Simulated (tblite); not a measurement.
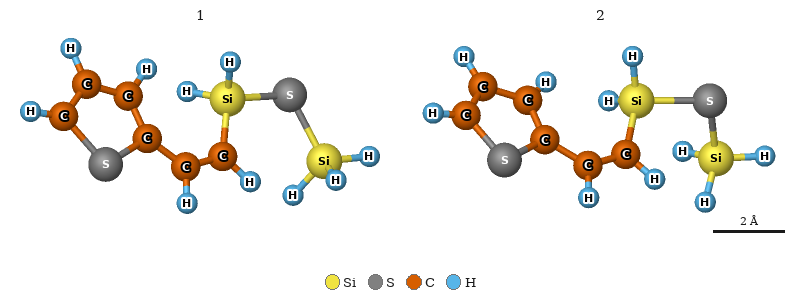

Two geometries of C6H10S2Si2, drawn at one scale. One is the start of a relaxation, the other its converged end. The picture is a ball-and-stick view, seen at a tilt.

These are results of tblite, GFN2-xTB geometry optimisation, gas phase, not measurements. 

### Which geometry has the lower energy?

Structure 2 is the relaxed one. The largest move after the best rigid fit is that of an H atom, 1.48 Å. By element the largest moves are H 1.48 Å, S 1.02 Å, C 0.46 Å, Si 0.39 Å. Some distances before and after: C–S 1.821 → 1.712 Å, C–H 1.132 → 1.072 Å, C–C 1.355 → 1.406 Å, C–Si 1.823 → 1.872 Å. Bond angles that change, for instance: S–C–H 135.6° → 119.6°, C–C–S 97.7° → 112.0°, C–C–C 144.1° → 132.3°. Among other motions, torsion angles change about S–Si by about 60°. Over 206 geometry steps the energy falls by 1.305 eV. The run took 2.7 s on 1 thread of Arm Neoverse V1 (shared host).
